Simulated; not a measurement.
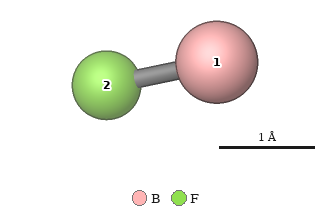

Fig. 1: The structure as given in the input (ball-and-stick view, seen at a tilt; atoms are numbered from 1 in the order of the input). Bond lengths as drawn: B–F 1.26 Å.

BF: geometry relaxation

The run: geometry relaxation of BF (13768-60-0). Method and program: B3LYP/def2-SVP, RKS.

The geometry comes from this level: PBE0-D4/def2-TZVP. Figures and captions count atoms from 1; the log counts them from 0 in places.

The input
```yaml
crystal:
  periodic: [false, false, false]
  atoms:
    - {symbol: B, position_ang: [0.000000, -0.000000, -0.009350]}
    - {symbol: F, position_ang: [-0.000000, 0.000000, 1.253740]}
basis:
  gaussian:
    orbitals: def2-SVP
hamiltonian:
  xc: {name: B3LYP}
relax: {}
```

Run on 1 thread of Arm Neoverse V2, 24 GiB of memory available, shared host.

Launch command:
```bash
dft run molecule.yaml --threads 1 --pin off --max-ram 3480MiB --events-out events.jsonl --progress --plain --runs-dir runs
```

Log
```
The last accepted step is kept in runs//last_step.txt (removed where the run ends without a failure and the disk answers)
Functional definition: B3LYP
  name "B3LYP"
  parameter a0 = 0.2
  parameter ax = 0.72
  parameter ac = 0.81
  exchange = (1 - a0 - ax)*slater_x + ax*b88_x + a0*exact_x
  correlation = (1 - ac)*vwn_rpa_c + ac*lyp_c
302 factors; integrals over basis functions are off by at most 5.5e-4 eV
mean field evaluation 1: about -3388.9472 eV, gradient 2.1e1 eV
mean field evaluation 2: about -3387.7977 eV, gradient 3.5e1 eV
mean field evaluation 4: about -3389.6124 eV, gradient 2.0e-1 eV
mean field evaluation 8: about -3389.6122 eV, gradient 1.9e-3 eV
mean field -3389.61219022 eV, -124.5659504290 hartree, gradient 9.8e-6 eV, S^2 0.000000; 0 other end points of the search recorded, 0 dependent functions left out
the calculation of the forces begins
reference -3389.61233486 eV, -124.5659557444 hartree; 7, 7 occupied and 21, 21 virtual orbitals, 302 factors
relax step   1: F+E_penalty+E_count = -3389.61219022 eV  Δ(F+E_penalty+E_count) = +0.000e0 eV  max|allowed force component| = 2.095e-2 eV/Å  Δτ_max = 0.0000 Å  (21 SCF iters, accepted)
these checks for a lower state are left out or cut short: starts, cluster_reference, orbital_swaps, neighbouring_geometries, increment
302 factors; integrals over basis functions are off by at most 5.5e-4 eV
mean field evaluation 16: about -3389.6122 eV, gradient 1.9e-5 eV
mean field -3389.61219371 eV, -124.5659505572 hartree, gradient 2.5e-5 eV, S^2 0.000000; 0 other end points of the search recorded, 0 dependent functions left out
the calculation of the forces begins
reference -3389.61233836 eV, -124.5659558730 hartree; 7, 7 occupied and 21, 21 virtual orbitals, 302 factors
relax step   2: F+E_penalty+E_count = -3389.61219371 eV  Δ(F+E_penalty+E_count) = -3.488e-6 eV  max|allowed force component| = 8.710e-3 eV/Å  Δτ_max = 0.0001 Å  (15 SCF iters, accepted)
302 factors; integrals over basis functions are off by at most 5.5e-4 eV
mean field evaluation 32: about -3389.6122 eV, gradient 9.8e-6 eV
mean field -3389.61219371 eV, -124.5659505572 hartree, gradient 2.5e-5 eV, S^2 0.000000; 1 other end points of the search recorded, 0 dependent functions left out
the calculation of the forces begins
reference -3389.61233836 eV, -124.5659558730 hartree; 7, 7 occupied and 21, 21 virtual orbitals, 302 factors
Total energy: -3389.61233836 eV, -124.5659558730 hartree
Atom 0 at    -0.000000     0.000000    -0.009468 Å, force    -0.000000     0.000000    -0.008710 eV/Å
Atom 1 at     0.000000    -0.000000     1.253858 Å, force    -0.000000    -0.000000     0.008710 eV/Å
Dipole moment:    -0.000000    -0.000000     0.250716 e Å
```

Trajectory as extended XYZ (Å, eV, eV/Å), 2 frames, from step=1 to step=2
```
2
Properties=species:S:1:pos:R:3:forces:R:3 step=1 energy=-3389.61219
B     0.0000    0.0000   -0.0094    0.0000   0.0000  -0.0210
F     0.0000    0.0000    1.2537    0.0000   0.0000   0.0210
2
Properties=species:S:1:pos:R:3:forces:R:3 step=2 energy=-3389.61219
B     0.0000    0.0000   -0.0095    0.0000   0.0000  -0.0087
F     0.0000    0.0000    1.2539    0.0000   0.0000   0.0087
```

Key numbers

```tsv
quantity	value
outcome	converged
total energy	−124.565956 hartree
basis functions	28
largest force	0.009 eV/Å
SCF solution under orbital rotations	stable
dipole moment	1.20 D
wall time	0.72 s
peak memory	0.083 GiB
```
